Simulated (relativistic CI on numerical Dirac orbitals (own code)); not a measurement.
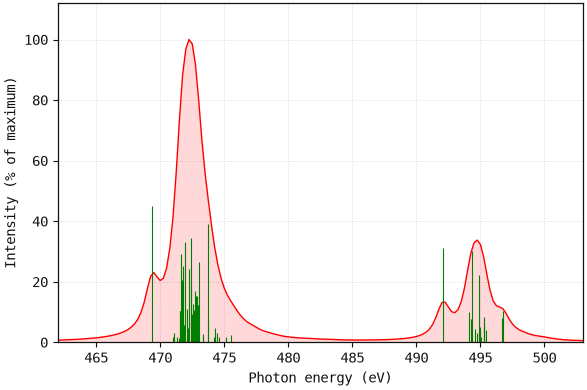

M₂,₃ X-ray absorption of Ru VI (Ru⁵⁺), [Kr] 4d³, in a field of Td symmetry with 10Dq = −27,600 cm⁻¹. Sticks are the strongest transitions, on a scale of their own. Multiplet model: relativistic Dirac–Coulomb–Breit theory, one configuration a step, Slater integrals scaled by 0.9, 80 K, Voigt broadening (Lorentzian 1.2 eV, Gaussian 0.4 eV full widths), computed with a radial Dirac CI code.

What does the spectrum show?

The main maxima lie at 469.5 eV (23), 472.3 eV (100), 492.1 eV (13) and 494.7 eV (34), heights in % of the largest; the centroid is at 478.0 eV. The lower edge holds 0.74 of the intensity (branching ratio, edges parted at 486 eV, split at the minimum of the curve and uncertain by about 0.02), and the core spin-orbit splitting of the orbitals is 22.7 eV. The ground state has S = 0.56.

Caveat: free-ion energies, so absolute edge positions are off by a few eV from solids.
